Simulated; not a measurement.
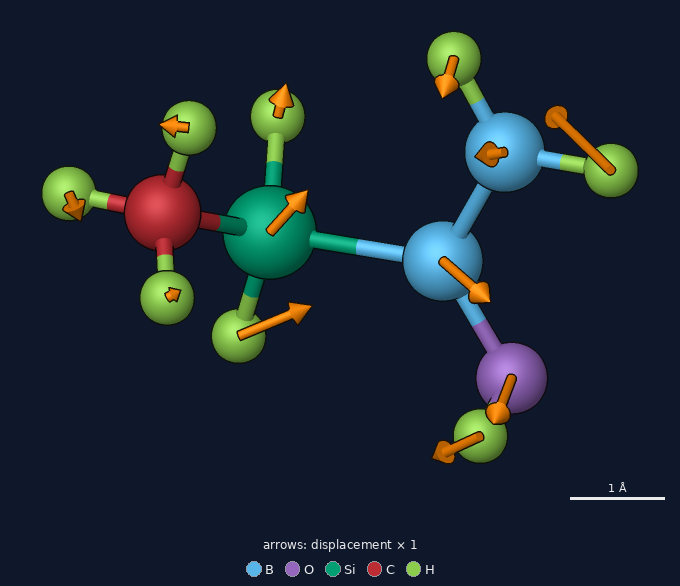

A relaxation of CH8B2OSi (coarse preliminary run). The starting structure is drawn; orange arrows show the displacements, at their true length. The two geometries are superimposed by the best rigid fit.

The picture is a ball-and-stick view, seen at a tilt.

The start comes from a force field.

These are results of RKS PBE-D4/def2-SVP, not measurements.

Input file:
```yaml
crystal:
  periodic: [false, false, false]
  atoms:
    - {symbol: B, position_ang: [-1.719400, 0.855000, 0.785800]}
    - {symbol: B, position_ang: [-1.151700, -0.158900, -0.344200]}
    - {symbol: O, position_ang: [-1.909800, -0.423200, -1.593500]}
    - {symbol: Si, position_ang: [0.613200, -1.041000, -0.003500]}
    - {symbol: C, position_ang: [1.894800, 0.212200, 0.173200]}
    - {symbol: H, position_ang: [-2.796600, 1.457600, 0.565200]}
    - {symbol: H, position_ang: [-1.153300, 1.118300, 1.779600]}
    - {symbol: H, position_ang: [-1.495500, 0.261200, -2.231500]}
    - {symbol: H, position_ang: [0.862700, -1.923700, -1.084200]}
    - {symbol: H, position_ang: [0.433000, -1.839600, 1.259300]}
    - {symbol: H, position_ang: [2.847100, -0.294300, 0.401700]}
    - {symbol: H, position_ang: [1.675000, 0.895400, 1.061200]}
    - {symbol: H, position_ang: [1.921100, 0.846400, -0.754500]}
basis:
  gaussian: {orbitals: def2-SVP}
hamiltonian: {xc: pbe, dispersion: d4}
relax: {f_tol: 0.03, max_steps: 200}
```

Command:
```bash
dft run in.yaml --threads 4 --pin off --events-out ev --progress --plain --max-ram 10444MiB
```

Which element moves most?

Answer. Hydrogen: up to 1.83 Å, against 0.98 Å for oxygen.

Describe the change and its energy.

Answer. The largest move after the best rigid fit is that of H6, 1.83 Å. Largest moves by element: H 1.83 Å, O 0.98 Å, B 0.95 Å, Si 0.68 Å, C 0.08 Å. Among the contacts that change: B1–Si4 3.108 → 2.080 Å, B2–Si4 2.002 → 2.552 Å, B2–O3 1.485 → 1.311 Å, Si4–H9 1.418 → 1.530 Å. New bonds form: B1–Si4 (3.11 → 2.08 Å). Bond angles that change, for instance: B1–B2–O3 121.3° → 170.1°, B2–O3–H8 101.5° → 115.1°, B2–B1–H6 118.6° → 110.8°. After 37 accepted moves (38 points after the start) the energy has fallen by 56.2 kcal/mol. Largest force component: 3.2 eV/Å at the start, 0.029 eV/Å at the end. The line search rejected the trial step at point 5 of the run, counted from 0.

Cost: the run behind this (13 atoms in its input) took 54 s of wall time on 4 threads of Intel Xeon Platinum 8259CL. The host was shared, so the time is rough. The program was a development build.
